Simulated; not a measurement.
**RPA@PBE/STO-3G run of CH2N2 (SMILES N=C=N)**

What is the electronic atomisation energy of CH2N2 at RPA@PBE/STO-3G? 

The calculation is run with an electronic-structure code.

49 further runs of the same task are left out: 1 that didn't finish, 48 set aside as unsound or not needed.

## Step 1: The molecule

CH2N2 has 5 atoms, charge 0, and is taken as a singlet. As SMILES, `N=C=N`. Geometry: relaxed at PBE0-D4/def2-TZVP.

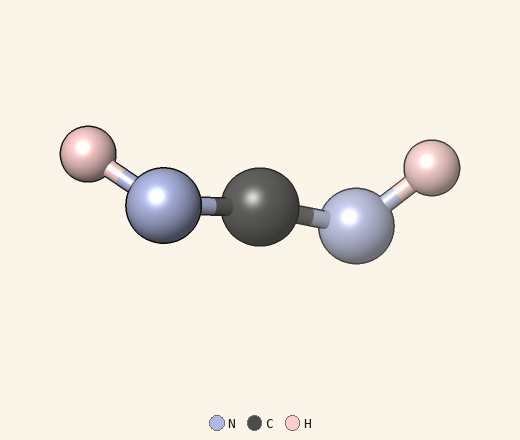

Viewed from a chosen angle; nitrogen light blue, carbon dark grey, hydrogen pink.

## Step 2: A single-point energy at RPA@PBE/STO-3G

run.yaml

```yaml
crystal:
  periodic: [false, false, false]
  atoms:
    - symbol: "N"
      position_ang: [-1.223010, -0.197100, -0.034990]
    - symbol: C
      position_ang: [-0.008090, -0.139620, -0.075660]
    - symbol: "N"
      position_ang: [1.197320, -0.245880, -0.204970]
    - symbol: H
      position_ang: [-1.767940, 0.622550, -0.262140]
    - symbol: H
      position_ang: [1.801730, -0.039940, 0.577760]
basis:
  gaussian:
    orbitals: STO-3G
total_charge: 0
hamiltonian:
  xc: pbe
correlation:
  method: rpa
  frozen_orbitals: {C: 1, H: 0, "N": 1}
accuracy: high
```

Run with:

```
$ dft run run.yaml --threads 1 --pin off --max-ram 3480MiB --events-out events.jsonl --progress --plain --runs-dir runs
```

The program printed:

```text
Warning: RAYON_NUM_THREADS=1 ignored (pool sized by the plan → 1); use --threads N
Functional definition: PBE
  name "PBE"
  parameter kappa = 0.804
  parameter beta = 0.06672455060314922
  exchange = pbe_x(kappa = kappa, mu = beta*pi^2/3)
  correlation = pbe_c(beta = beta)
299 factors; integrals over basis functions are off by at most 1.1e-8 eV
mean field evaluation 1: about -3988.0612 eV, gradient 2.8e1 eV
mean field evaluation 2: about -3987.9822 eV, gradient 2.8e1 eV
mean field evaluation 4: about -3990.1118 eV, gradient 1.9e0 eV
mean field evaluation 8: about -3990.1248 eV, gradient 2.0e-3 eV
mean field evaluation 16: about -3990.1246 eV, gradient 6.3e-7 eV
mean field -3990.12461712 eV, -146.6343750756 hartree, gradient 2.8e-8 eV, S^2 0.000000; 0 other end points of the search recorded, 0 dependent functions left out
3 core orbitals not correlated: weight in the atoms' cores, before any rotation towards them, 1.000 or more for the frozen orbitals, at most 0.000 for the correlated occupied ones
reference -3970.77373636 eV, -145.9232433242 hartree; 8, 8 occupied and 6, 6 virtual orbitals, 299 factors
Total energy: -3979.58719235 eV, -146.2471318576 hartree
```

Run time: 1.3 s. Hardware: 1 thread of Arm Neoverse V1, shared host; peak memory 0.091 GiB.

## Step 3: The C atom at the same level

run.yaml

```yaml
crystal:
  periodic: [false, false, false]
  atoms:
    - {symbol: C, position_ang: [0.000000, 0.000000, 0.000000]}
basis:
  gaussian: {orbitals: STO-3G}
total_charge: 0
magnetization: {spin_polarized: true, initial_magnetization: 2}
hamiltonian: {xc: pbe}
correlation: {method: rpa, frozen_orbitals: {C: 1}}
accuracy: high
```

Run the same way, it converges to -37.26175 Eh (log not shown).

## Step 4: The H atom, same level

in.yaml

```yaml
crystal:
  periodic: [false, false, false]
  atoms:
    - {symbol: H, position_ang: [0.000000, 0.000000, 0.000000]}
basis:
  gaussian: {orbitals: STO-3G}
magnetization: {spin_polarized: true, initial_magnetization: 1}
hamiltonian: {xc: {name: PBE}}
correlation: {method: rpa, frozen_orbitals: {H: 0}}
accuracy: high
```

Run the same way, it converges to -0.46658 Eh (log not shown).

## Step 5: The N atom

molecule.yaml

```yaml
crystal:
  periodic: [false, false, false]
  atoms:
    - {symbol: "N", position_ang: [0.000000, 0.000000, 0.000000]}
basis:
  gaussian: {orbitals: STO-3G}
accuracy: high
magnetization: {spin_polarized: true, initial_magnetization: 3}
hamiltonian: {xc: {name: PBE}}
correlation: {method: rpa, frozen_orbitals: {"N": 1}}
```

Run with:

```
$ dft run molecule.yaml --threads 1 --pin off --max-ram 3480MiB --events-out events.jsonl --progress --plain --runs-dir runs
```

The program printed:

```text
Warning: RAYON_NUM_THREADS=1 ignored (pool sized by the plan → 1); use --threads N
[... 6 set-up lines as earlier in the session ...]
15 factors; integrals over basis functions are off by at most 1.1e-9 eV
mean field evaluation 1: about -1464.3723 eV, gradient 5.8e-10 eV
mean field evaluation 2: about -1464.3726 eV, gradient 2.1e-9 eV
mean field -1464.37256364 eV, -53.8146991264 hartree, gradient 0.0e0 eV, S^2 3.750000; 0 other end points of the search recorded, 0 dependent functions left out
1 core orbitals not correlated: weight in the atoms' cores, before any rotation towards them, 1.000 or more for the frozen orbitals, at most 0.000 for the correlated occupied ones
reference -1461.76873496 eV, -53.7190101874 hartree; 4, 1 occupied and 0, 3 virtual orbitals, 15 factors
Total energy: -1462.52480619 eV, -53.7467952924 hartree
```

Wall time 0.18 s (1 thread of Arm Neoverse V1, shared host).

## Step 6: Summary of results

At RPA@PBE/STO-3G, 3 core orbitals frozen:

```
                                  quantity          value
                    molecule: total energy  -146.24713 Eh
molecule: RPA correlation energy (valence)     -323.9 mEh
                      C atom: total energy   -37.26175 Eh
  C atom: RPA correlation energy (valence)      -63.4 mEh
 C atom: ⟨S²⟩ of the reference determinant          2.000
                      H atom: total energy    -0.46658 Eh
            H atom: RPA correlation energy        0.0 mEh
 H atom: ⟨S²⟩ of the reference determinant          0.750
                      N atom: total energy   -53.74680 Eh
  N atom: RPA correlation energy (valence)      -27.8 mEh
 N atom: ⟨S²⟩ of the reference determinant          3.750
             electronic atomisation energy      15.201 eV
```

**Reading.** Taking the molecule apart into free atoms costs 15.20 eV (1467 kJ/mol), before zero-point energy and without spin-orbit coupling. In a minimal basis such a difference can be off by several eV, whatever the method.
